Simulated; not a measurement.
# Layer-resolved density of states of 2H-WS₂ under honeycomb AlN

The density of states of 2H-WS₂ under honeycomb AlN, projected onto the atoms of each layer (PBE-D3(BJ), 18 × 18 k-points in the plane). Symbols along the top name the layers, the dashed line is the valence edge. The brightest or darkest 1 % of values share one colour.

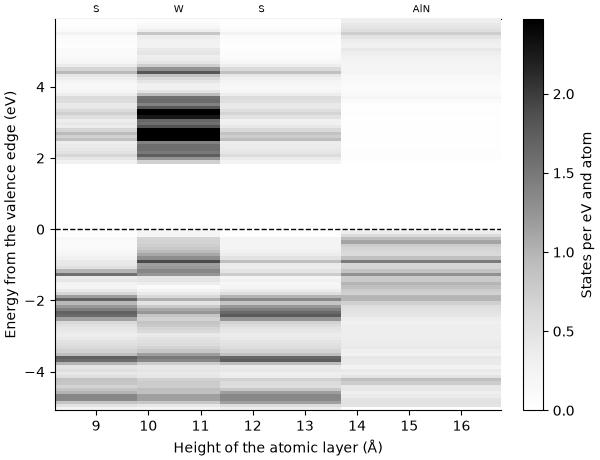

On this mesh of k-points the gap is 1.82 eV, and no layer has states in it. In the top 1 eV of the valence band the W layer at 10.6 Å has the most states per atom (0.82 per eV), in the lowest 1 eV of the conduction band the W layer at 10.6 Å (1.77). Spin–orbit coupling is left out. Both sheets share one cell in the plane, so at least one of them is strained.

Unless a measurement is named, the values are calculated.

Measured cost: 47 s on 2 threads of Intel Xeon at 2.50GHz (Skylake/Cascade Lake), shared host (SCF, bands and DOS, PBE-D3(BJ), AlWS2N, 5 atoms, k-mesh 18×18×1, cutoff 420 eV).
